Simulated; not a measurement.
# SrLiBr3 (built on the sites of a database entry of BaLiF3): a soft mode frozen in, part 2 of 2

Wanted: the energy along a soft mode of SrLiBr3 (built on the sites of a database entry of BaLiF3) and the structure at the end.

DFT LDA, scalar-relativistic, plane waves, norm-conserving pseudopotentials.

So far, highest frequency on the path or at a solved wavevector (cm⁻¹): step 2 (phonons on a q mesh) 380. Also lowest frequency on the path (cm⁻¹): step 2 -84.9.

The structure was built from a prototype and need not be the compound's stable phase.

**6. Relaxation from the frozen mode**

Starting from the lowest point found, all atoms and the cell are let go, so that strain and other modes of the same symmetry can join in.

input.yaml reads:

```yaml
crystal:
  lattice:
    - [-4.9372379283, 0.0, 0.0]
    - [0.0, -4.9372379283, -4.9372379283]
    - [0.0, -4.9372379283, 4.9372379283]
  atoms:
    - { symbol: Sr, position: [0.0, 0.5, 0.5] }
    - { symbol: Sr, position: [0.0, 0.0, 0.0] }
    - { symbol: Li, position: [0.5, 0.0, 0.5] }
    - { symbol: Li, position: [0.5, 0.5, 0.0] }
    - { symbol: Br, position: [0.0, 0.0, 0.5] }
    - { symbol: Br, position: [0.0, 0.5, 0.0] }
    - { symbol: Br, position: [0.5, 0.3107627188, 0.3107627188] }
    - { symbol: Br, position: [0.5, 0.6892372812, 0.6892372812] }
    - { symbol: Br, position: [0.5, 0.1892372812, 0.8107627188] }
    - { symbol: Br, position: [0.5, 0.8107627188, 0.1892372812] }
kpoints:
  mp_grid: { grid: [4, 4, 4] }
hamiltonian:
  xc: lda
  pseudopotentials: { kind: nc }
scf:
  occupations: { method: fixed }
output:
  forces: true
  stress: true
  eigenvalues: true
  write_density: true
  write_potential: true
  elf: true
  volumetric_format: npy
relax:
  adjacent_minimum: "off"
  f_tol: 0.002
  max_steps: 120
  cell: { stress_tol: 0.03 }
```

Launch:

```console
dft run input.yaml --threads 8 --pin off --max-ram 14336MiB --backend cpu --events-out ev --progress --plain --runs-dir out
```

Numbers of over 12 decimals in the logs are rounded to 6 here.

The program printed:

```text
[...]
Crystal: 10 atoms, lattice volume = 240.703 Å³
Basis set: ecut = 1006.821291 eV, 17457 PW (Γ)
Bands: 44, of which v1, the nominal top of the filled ones, is band 34 counted from 1 (33 counted from 0)
Symmetry: 16 space group operations
[...]
k-points: 18 of 64
[...]
SCF iter   1: F=—  HF=-4849.919262 eV  |F-HF|=—  |Δ(HF+E_count)|=         —  Δρ=3.43e-2  dr2=5.21e0  ethr=3.10e-3  ⟨swp⟩=8.7  Hψ=3979  notcnv=0  defer=122
[...]
SCF iter   8: F=-4847.528113 eV  HF=-4847.528113 eV  |F-HF|=1.39e-9  |Δ(HF+E_count)|=   2.68e-8  Δρ=1.43e-6  dr2=6.81e-9  ethr=1.47e-10  ⟨swp⟩=24.9  Hψ=9103  notcnv=0
SCF 1 converged in 8 iterations: F = -4847.528113 eV  dr2 = 6.81e-9
relax step   1: F+E_penalty+E_count = -4847.52811285 eV  Δ(F+E_penalty+E_count) = +0.000e0 eV  max|allowed force component| = 2.188e-1 eV/Å  Δτ_max = 0.0000 Å  P = +0.658 GPa  Ω = 240.703 Å³  (8 SCF iters, dr2 threshold 1.00e-7 eV, accepted)
Crystal: 10 atoms, lattice volume = 246.796 Å³
Basis set: ecut = 1006.821291 eV, 17883 PW (Γ)
[...]
iter 1 solved again at ethr=2.05e-5 eV; its pass at ethr=3.10e-3 eV (dr2=1.40e-2 eV) is discarded
[...]
SCF iter   5: F=-4847.582709 eV  HF=-4847.582709 eV  |F-HF|=3.26e-8  |Δ(HF+E_count)|=   1.65e-8  Δρ=1.08e-5  dr2=2.80e-7  ethr=1.47e-9  ⟨swp⟩=23.6  Hψ=9176  notcnv=0
SCF 2 converged in 5 iterations: F = -4847.582709 eV  dr2 = 2.80e-7
relax step   2: F+E_penalty+E_count = -4847.58270865 eV  Δ(F+E_penalty+E_count) = -5.460e-2 eV  max|allowed force component| = 1.852e-1 eV/Å  Δτ_max = 0.1581 Å  P = +0.158 GPa  Ω = 246.796 Å³  energy of the carried Pulay correction = -1.857e-4 eV  (5 SCF iters, dr2 threshold 1.00e-6 eV, accepted)
Crystal: 10 atoms, lattice volume = 245.946 Å³
Basis set: ecut = 1006.821291 eV, 17859 PW (Γ)
[...]
SCF iter   4: F=-4847.599915 eV  HF=-4847.599915 eV  |F-HF|=6.09e-8  |Δ(HF+E_count)|=   1.19e-7  Δρ=1.49e-5  dr2=5.87e-7  ethr=1.47e-9  ⟨swp⟩=21.1  Hψ=9643  notcnv=0
SCF 3 converged in 4 iterations: F = -4847.599915 eV  dr2 = 5.87e-7
  Residual-converged pass: ⟨swp⟩=1.0  Hψ=864  notcnv=0  max |occ|·‖R‖ = 7.1e-9 eV (tolerance 1.0e-8 eV)  dr2=5.87e-7  max |Δocc| = 0.0e0
relax step   3: F+E_penalty+E_count = -4847.59991543 eV  Δ(F+E_penalty+E_count) = -1.721e-2 eV  max|allowed force component| = 1.875e-2 eV/Å  Δτ_max = 0.0609 Å  P = +0.042 GPa  Ω = 245.946 Å³  energy of the carried Pulay correction = -1.600e-4 eV  (4 SCF iters, dr2 threshold 1.00e-6 eV, accepted)
[...]
relax step   4: F+E_penalty+E_count = -4847.60084211 eV  Δ(F+E_penalty+E_count) = -9.267e-4 eV  max|allowed force component| = 1.618e-3 eV/Å  Δτ_max = 0.0080 Å  P = +0.008 GPa  Ω = 246.235 Å³  energy of the carried Pulay correction = -1.688e-4 eV  (4 SCF iters, dr2 threshold 1.29e-7 eV, accepted)
[...]
relax step   5: F+E_penalty+E_count = -4847.60110017 eV  Δ(F+E_penalty+E_count) = -2.581e-4 eV  max|allowed force component| = 5.450e-3 eV/Å  Δτ_max = 0.0020 Å  P = -0.009 GPa  Ω = 246.257 Å³  energy of the carried Pulay correction = -1.694e-4 eV  (4 SCF iters, dr2 threshold 3.68e-8 eV, accepted)
[...]
relax step   6: F+E_penalty+E_count = -4847.60118650 eV  Δ(F+E_penalty+E_count) = -8.633e-5 eV  max|allowed force component| = 2.696e-4 eV/Å  Δτ_max = 0.0016 Å  P = +0.004 GPa  Ω = 246.023 Å³  energy of the carried Pulay correction = -1.624e-4 eV  (4 SCF iters, dr2 threshold 3.31e-9 eV, accepted)
[...]
SCF iter   1: F=—  HF=-4847.601636 eV  |F-HF|=—  |Δ(HF+E_count)|=         —  Δρ=2.97e-5  dr2=9.30e-8  ethr=8.59e-7  ⟨swp⟩=4.6  Hψ=5712  notcnv=0  defer=144
eigensolver tolerance schedule: the retry pair's looser diagonalisation over-reported the residual by 6278.85 of it (diagonalisation noise at an unbounded share of the residual, at the tolerance the schedule requests for it); recorded, not acted on — ethr = c·dr2/N_el stays at c = 1.0e-1
[...]
SCF iter   2: F=—  HF=-4847.601423 eV  |F-HF|=—  |Δ(HF+E_count)|=   2.13e-4  Δρ=1.46e-5  dr2=2.21e-8  ethr=1.37e-10  ⟨swp⟩=4.3  Hψ=2243  notcnv=0  defer=144
[...]
SCF iter   5: F=-4847.601423 eV  HF=-4847.601423 eV  |F-HF|=1.82e-12  |Δ(HF+E_count)|=  2.91e-11  Δρ=5.30e-8  dr2=5.44e-12  ethr=1.00e-12  ⟨swp⟩=23.4  Hψ=7826  notcnv=0
SCF 7 converged in 5 iterations: F = -4847.601423 eV  dr2 = 5.44e-12
relax step   7: F+E_penalty+E_count = -4847.60142270 eV  Δ(F+E_penalty+E_count) = -2.362e-4 eV  max|allowed force component| = 2.644e-4 eV/Å  Δτ_max = 0.0000 Å  P = +0.006 GPa  Ω = 246.023 Å³  stress off target by 1.08e-2 GPa  SCF on the basis re-selected at this cell (its energy is not comparable with the rows above)  (5 SCF iters)
basis re-selected at this cell: Δ(F+E_penalty+E_count) = -2.362e-4 eV, ΔP = +0.002 GPa vs the last step (what re-selecting the basis moved, of the pressure what is left beyond the Pulay correction that the steps carried, after the strain that the cell walked since its last selection, with what the two solves' SCF thresholds leave and, on support functions, any second-order correction that the steps lacked; it is no m [...]
SCF converged after 5 iterations
Free energy (F): -4847.601423 eV
[...]
Internal energy: -4847.601423 eV  (E = F + TS)
E sigma→0 (E₀):  -4847.601423 eV
Fermi energy:    4.480866 eV
[...]
--- Forces (eV/Å), atoms counted from 1 ---
  atom   1  Sr     0.00000000    -0.00000000    -0.00000000
  atom   2  Sr     0.00000000     0.00000000    -0.00000000
  atom   3  Li    -0.00000000    -0.00000000     0.00000000
  atom   4  Li     0.00000000    -0.00000000    -0.00000000
  atom   5  Br     0.00000000     0.00000000     0.00000000
  atom   6  Br     0.00000000    -0.00000000    -0.00000000
  atom   7  Br     0.00000000     0.00026442     0.00000000
  atom   8  Br    -0.00000000    -0.00026442    -0.00000000
  atom   9  Br    -0.00000000    -0.00000000    -0.00026442
  atom  10  Br     0.00000000     0.00000000     0.00026442
  max |Σ_I F_I| component: 6.94e-18 eV/Å
--- Stress (GPa, compression-positive) ---
        0.010840      -0.000000      -0.000000
       -0.000000       0.003922      -0.000000
       -0.000000      -0.000000       0.003922
  P = ⅓ Tr σ = 0.0062 GPa (0.062 kbar)
--- Band table (eV; the first three rows and the last of 18) ---
  k-point 0: bands = [... 30 lower, 3.9897, 4.0332, 4.4809, 4.4809, 7.5873, 8.1663, 9.0932, 9.0932, ... 6 higher]
  k-point 1: bands = [... 30 lower, 3.8862, 3.8950, 4.0751, 4.3897, 8.1089, 8.4905, 9.2524, 9.2677, ... 6 higher]
  k-point 2: bands = [... 30 lower, 3.6863, 3.6863, 4.1321, 4.1321, 8.9076, 8.9076, 9.3124, 9.3124, ... 6 higher]
  k-point 17: bands = [... 30 lower, 3.9022, 3.9022, 4.2240, 4.2240, 9.5642, 9.5642, 9.8351, 9.8351, ... 6 higher]
--- Relaxed structure (6 steps of the walk, 6 accepted, 1 SCFs on fresh bases) ---
  F+E_penalty+E_count = -4847.60142270 eV   max|allowed force component| = 2.644e-4 eV/Å   (the final SCF, on the basis selected at the relaxed cell)
  cell:  # Å, volume = 246.0227 Å³
    - [-5.055993, 0, 0]
    - [0, -4.932526, -4.932526]
    - [0, -4.932526, 4.932526]
  atoms:
    - { symbol: Sr, position: [0, 0.5, 0.5] }
    - { symbol: Sr, position: [0, -5.709519552023959e-19, 0] }
    - { symbol: Li, position: [0.5, 0.0, 0.5] }
    - { symbol: Li, position: [0.5, 0.5, 0.0] }
    - { symbol: Br, position: [0, 0.0, 0.5] }
    - { symbol: Br, position: [0, 0.5, 0.0] }
    - { symbol: Br, position: [0.5, 0.321460, 0.321460] }
    - { symbol: Br, position: [0.5, 0.678540, 0.678540] }
    - { symbol: Br, position: [0.5, 0.178540, 0.821460] }
    - { symbol: Br, position: [0.5, 0.821460, 0.178540] }
```

The job ended after 50 s (8 threads of Intel Xeon Platinum 8488C (Sapphire Rapids), shared host; peak memory 2.1 GiB; 5 min of CPU time).

The steps of the relaxation:

```
step  energy less that of the first step (eV)  largest force component (eV/Å)  pressure (GPa)  volume (Å³)
   1                                   0.0000                          0.2188            0.66       240.70
   2                                  -0.0546                          0.1852            0.16       246.80
   3                                  -0.0718                          0.0187            0.04       245.95
   4                                  -0.0727                          0.0016            0.01       246.23
   5                                  -0.0730                          0.0054           -0.01       246.26
   6                                  -0.0731                          0.0003            0.00       246.02
  7*                                  -0.0733                          0.0003            0.01       246.02
```

Relaxation steps marked * repeat the geometry before them on a plane-wave basis chosen anew for their cell, so energy and pressure can jump there.

Forces are held to the 16 operations that the run works with; a distortion that breaks them can't arise in this run.

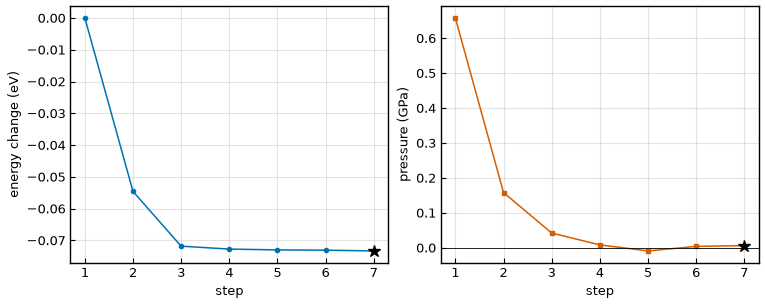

Energy and pressure along the relaxation. Stars mark steps on a basis chosen anew.

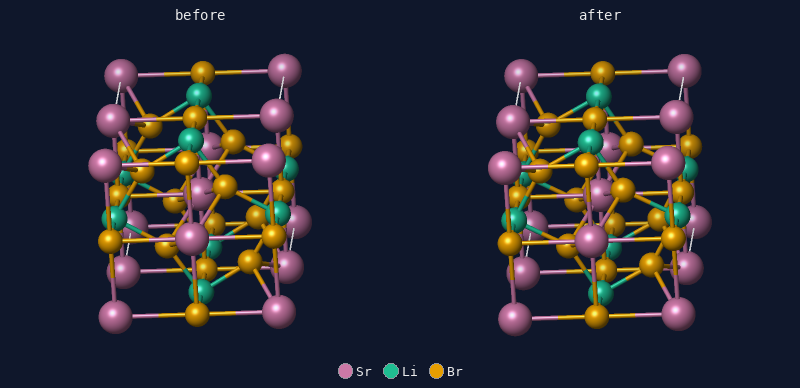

Before and after, at one scale.

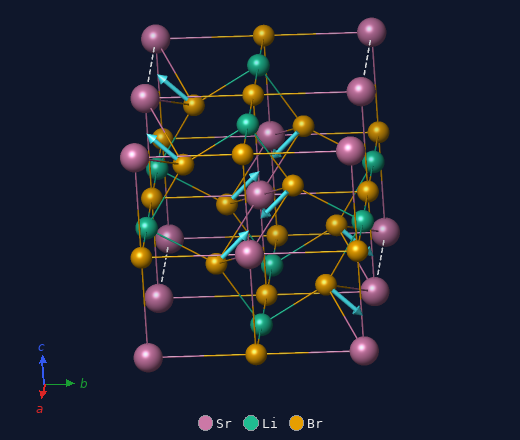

Displacements in the relaxation, exaggerated, measured against the changing cell; the longest in the cell stands for 0.11 Å. 2×1×1 cells are drawn. Some periodic images of atoms are drawn too.

```
     cell as run  before  after  change
           a (Å)   4.937  5.056  +2.4 %
           b (Å)   6.982  6.976  -0.1 %
           c (Å)   6.982  6.976  -0.1 %
volume (Å³/atom)   24.07  24.60  +2.2 %
```

The atoms that moved most (Å, as changes of fractional coordinates times the final cell):

```
atom     dx      dy      dz  length
 Br7  0.000  -0.106   0.000   0.106
 Br9  0.000   0.000   0.106   0.106
Br10  0.000   0.000  -0.106   0.106
 Br8  0.000   0.106   0.000   0.106
```

The relaxed structure:

```xyz
10
Lattice="-5.0560 0.0000 0.0000 0.0000 -4.9325 -4.9325 0.0000 -4.9325 4.9325" Properties=species:S:1:pos:R:3 pbc="T T T"
Sr    0.0000   -4.9325    0.0000
Sr    0.0000    0.0000    0.0000
Li   -2.5280   -2.4663    2.4663
Li   -2.5280   -2.4663   -2.4663
Br    0.0000   -2.4663    2.4663
Br    0.0000   -2.4663   -2.4663
Br   -2.5280   -3.1712    0.0000
Br   -2.5280   -6.6938    0.0000
Br   -2.5280   -4.9325    3.1712
Br   -2.5280   -4.9325   -3.1712
```

Numbers from this step:

```yaml
pressure: 0.006228 GPa
gap_on_the_k_mesh: 3.106 eV
volume_per_atom: 24.60 Å³
```

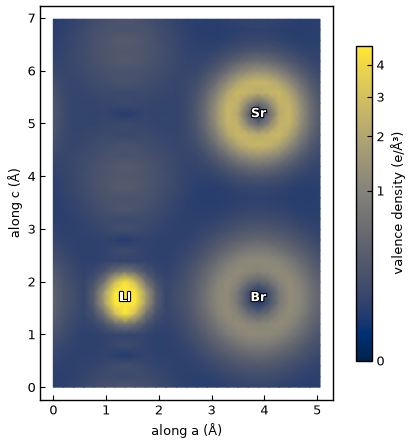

Valence density in the ac plane at fractional y = 0.000, with atoms of Sr and Li and Br within 0.2 Å of it. It is the smooth field of the valence electrons, not physical close to the nuclei. The map starts off the cell's origin, so that atoms lie inside it. The colour scale is stretched toward low values.

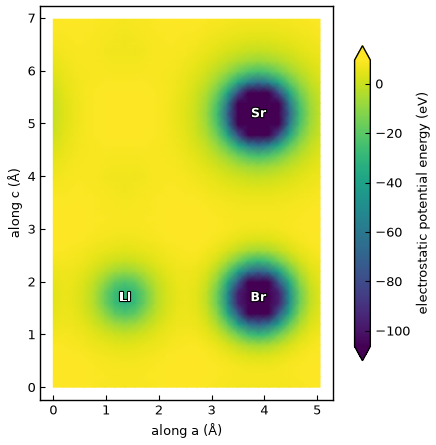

Electrostatic potential energy in the ac plane at fractional y = 0.000, with atoms of Sr and Li and Br within 0.2 Å of it. With pseudopotentials it is smooth inside the atoms' cores, unlike the true potential. The map starts off the cell's origin, so that atoms lie inside it.

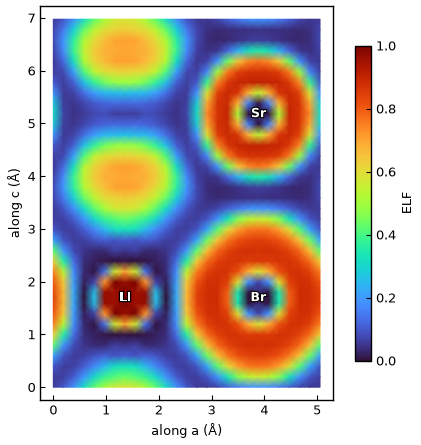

ELF in the ac plane at fractional y = 0.000, with atoms of Sr and Li and Br within 0.2 Å of it. It is the smooth field of the valence electrons, not physical close to the nuclei. The map starts off the cell's origin, so that atoms lie inside it.

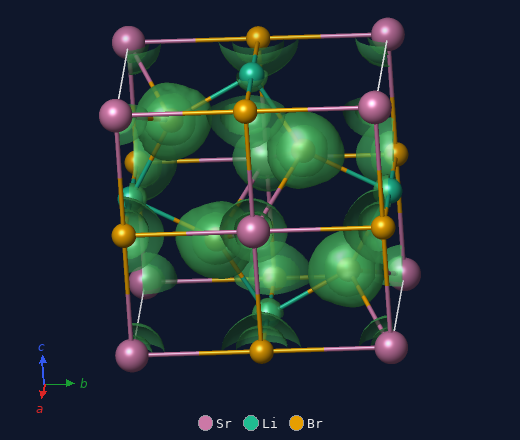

Surface of ELF = 0.85.

The distorted start has space group P4/mbm; the relaxation ends in P4/mbm.

**7. The phases reached**

The phases reached along the modes that were followed are set side by side.

Energies are those of the first relaxation, on the mesh of the frozen mode; space group, volume and gap are those of the last relaxation. Phases, by row:

```
                  mode frozen in  space group  energy from parent (meV/atom)  volume (Å³/atom)  gap on mesh (eV)  lowest zone-centre optical mode (cm⁻¹)  largest shift (Å)
                          parent        Pm-3m                              0             24.07             2.683                                       –                  –
q = (-0.5, -0.5, -0.5), 85i cm⁻¹       I4/mcm                         -91.05             24.57              3.22                                       –              0.711
q = (-0.5, -0.5, -0.5), 85i cm⁻¹         R-3c                         -109.1             24.86             3.432                                       –              0.671
q = (-0.5, -0.5, -0.5), 85i cm⁻¹         Imma                         -119.9             25.48             3.711                                       –              0.818
   q = (0, -0.5, -0.5), 82i cm⁻¹       P4/mbm                         -85.26              24.6             3.106                                       –              0.705
```

**8. Summary of results**

| Quantity | Value |
| --- | --- |
| unstable mode of the parent | q = (0, -0.5, -0.5), 82i cm⁻¹ |
| depth at the lowest point sampled | 77.9 meV/atom |
| largest atomic shift at that point | 0.6 Å |
| space group reached (within 0.01 Å) | P4/mbm |
| energy gained over the parent (first relaxation, on the mesh of the frozen mode) | 85.3 meV/atom |
| volume per atom, phase reached | 24.6 Å³ |
| gap on the k-mesh, phase reached | 3.11 eV |

In words: Along this mode the structure falls into P4/mbm, 85.3 meV/atom below the parent. At the parent's cell the well is 77.93 meV/atom deep on the steps tried, with its lowest point at a shift of 0.6 Å. That is the last step tried, so the steps alone don't bracket the bottom of the well. Relaxing atoms and cell changes the gain by +7.33 meV/atom against the lowest step (energies at zero smearing). The modes of the phase reached were not computed on this path. Of the 4 patterns followed to their end from this parent, this one ends 34.7 meV/atom above the lowest, Imma. Each path keeps the symmetry of its pattern, so a lower phase may lie along a pattern not tried. The starting cell was built on a prototype and not taken from a measurement, so the phase need not exist.

[Logs are printed without paths, hosts, clocks, repeated set-up lines and the standing remarks that a program may print on its own settings, such as how far it seeks lower states.]

[Hosts, paths, dates, database ids (printed as entryN), source tags and the programs' standing remarks are cut or masked in the printed files.]
